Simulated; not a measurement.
# C3H9AlCl3In: what the fields show

Input file:

```
crystal:
  periodic: [false, false, false]
  atoms:
    - {symbol: Cl, position_ang: [0.554203, -1.920195, -2.837412]}
    - {symbol: Al, position_ang: [-0.188825, -0.047397, -2.180689]}
    - {symbol: Cl, position_ang: [1.593616, 1.107084, -1.411039]}
    - {symbol: Cl, position_ang: [-1.138373, 1.171572, -3.616745]}
    - {symbol: C, position_ang: [-1.461725, -0.335518, -0.644932]}
    - {symbol: In, position_ang: [0.620933, 0.221579, 0.817484]}
    - {symbol: C, position_ang: [-0.203408, 1.968832, 1.693409]}
    - {symbol: C, position_ang: [1.576125, -1.661547, 1.010676]}
    - {symbol: H, position_ang: [-1.996874, 0.541260, -0.274761]}
    - {symbol: H, position_ang: [-1.383367, -1.086884, 0.152360]}
    - {symbol: H, position_ang: [-2.165758, -0.832207, -1.332453]}
    - {symbol: H, position_ang: [-1.062342, 1.711806, 2.314061]}
    - {symbol: H, position_ang: [-0.517385, 2.638651, 0.893440]}
    - {symbol: H, position_ang: [0.542585, 2.469858, 2.310820]}
    - {symbol: H, position_ang: [1.529107, -2.162850, 0.044028]}
    - {symbol: H, position_ang: [1.082373, -2.269280, 1.769090]}
    - {symbol: H, position_ang: [2.619115, -1.514866, 1.292462]}
basis:
  gaussian: {orbitals: "def2-TZVPPD.json"}
hamiltonian: {xc: pbe0, dispersion: d4}
output: {orbitals: {seedname: orbitals}}
```

Launched as:

```sh
dft run in.yaml --threads 4 --pin off --events-out ev --progress --plain --max-ram 66560MiB --backend cuda --devices 0, --max-vram 37GiB
```

Geometry: PBE0-D4/def2-TZVP; core potentials replace the inner electrons of In.

These are results of RKS PBE0-D4/def2-TZVPPD, not measurements.

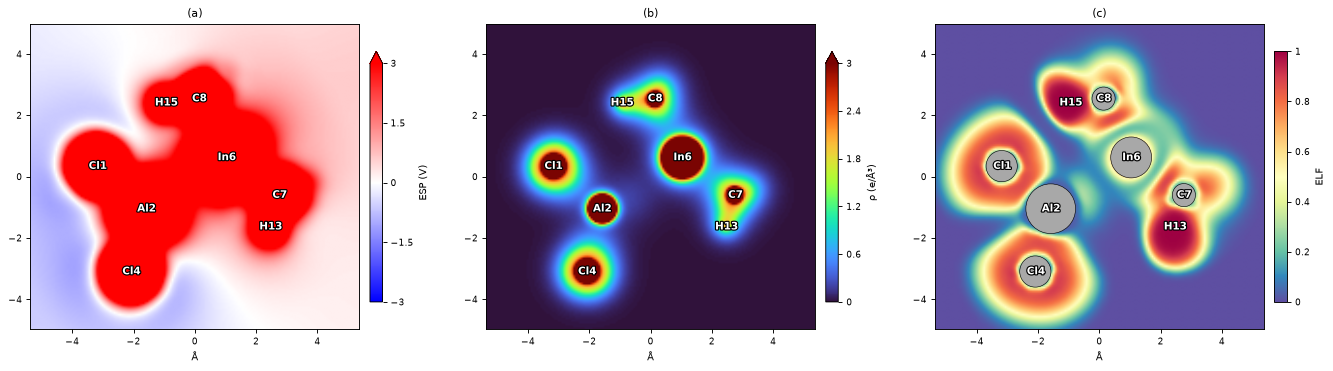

Figure 1. (a) electrostatic potential; (b) electron density; (c) electron localisation function on the plane of atoms Cl1, Al2 and Cl4. Grey discs cover the atomic cores in the ELF map.

Question: Describe what can be read from this map.

Answer: The plane passes through Cl, Al, In, C and H nuclei.
Al–Cl (2.11 Å): ρ is about 0.73 e/Å³ halfway; the ELF peaks at about 0.85 in the valence shell of Cl, 0.9 Å from its nucleus, and is about 0.80 at the midpoint.
C–In (2.12 Å): the density is about 0.72 e/Å³ at the midpoint; the ELF peaks at about 0.85 in the valence shell of C, 0.7 Å from its nucleus, and drops to about 0.20 between the two atoms.
C–H (1.09 Å): ρ is about 2 e/Å³ halfway; the ELF climbs to about 1 towards the hydrogen, as it does in any bond to H (a covalent bond by its length).
The ELF also peaks beside Cl4 and Cl1, away from the bonds: lone-pair regions.
In this plane, outside the dense part of the molecule, the potential is most negative (−1.1 V) near Cl4.

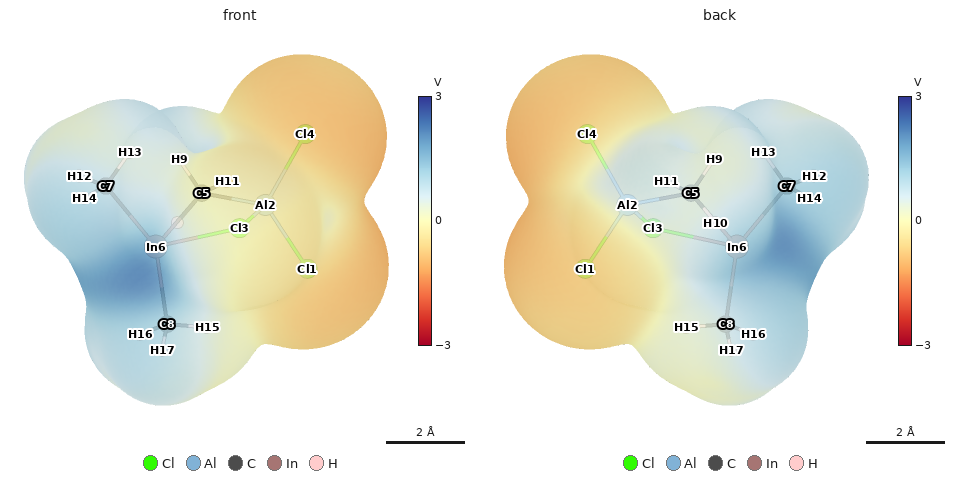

Figure 2. The electrostatic potential painted on the density surface at 0.001 e/bohr³, seen from the front and from behind; the colour scale runs from red (negative) to blue (positive).

Question: Where is the surface potential most negative and most positive?

Answer: The most negative region (about −1.0 V, or −23 kcal/mol for a unit charge) lies over Cl1 and Cl4, the most positive (about +2.2 V, or +51 kcal/mol for a unit charge) over In6.

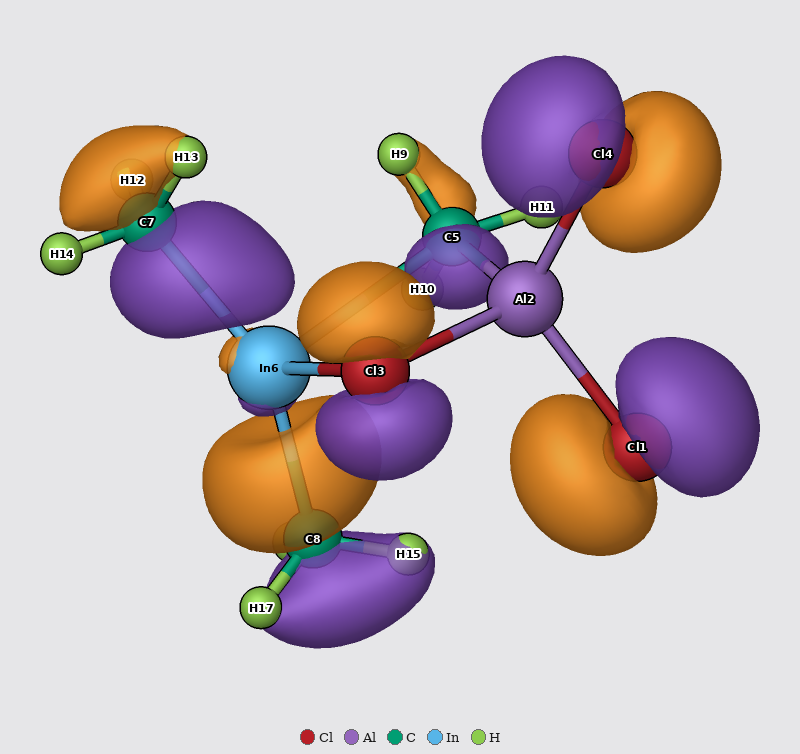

Figure 3. The HOMO at ±0.1 Å⁻³ᐟ² (orange and purple are the two phases), seen at a tilt.

Question: What is the character of this orbital?

Answer: By Hirshfeld shares it lies mainly on Cl1 (about 20 %), Cl4 (about 20 %), C8 (about 15 %), Cl3 (about 10 %), In6 (about 10 %) and C7 (about 10 %). Its energy is −8.36 eV.

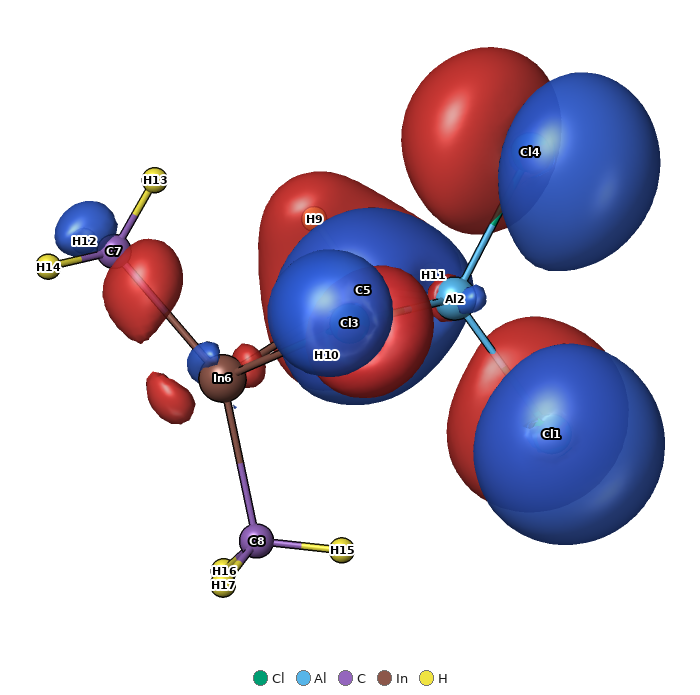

Figure 4. The HOMO−1 at ±0.06 Å⁻³ᐟ² (blue and red are the two phases), seen across its widest extent.

Question: Describe this orbital and give its energy.

Answer: Its weight (Hirshfeld) is mainly on Cl1 (about 30 %), Cl4 (about 25 %), C5 (about 20 %) and Al2 (about 10 %). Its energy is −8.45 eV.

Timing: the PBE0-D4/def2-TZVPPD run behind this (17 atoms in its input) took 29 s of wall time on one NVIDIA H100 GPU, with 4 threads of AMD EPYC 7R13. The host and GPU were shared with other jobs. The program was a development build.
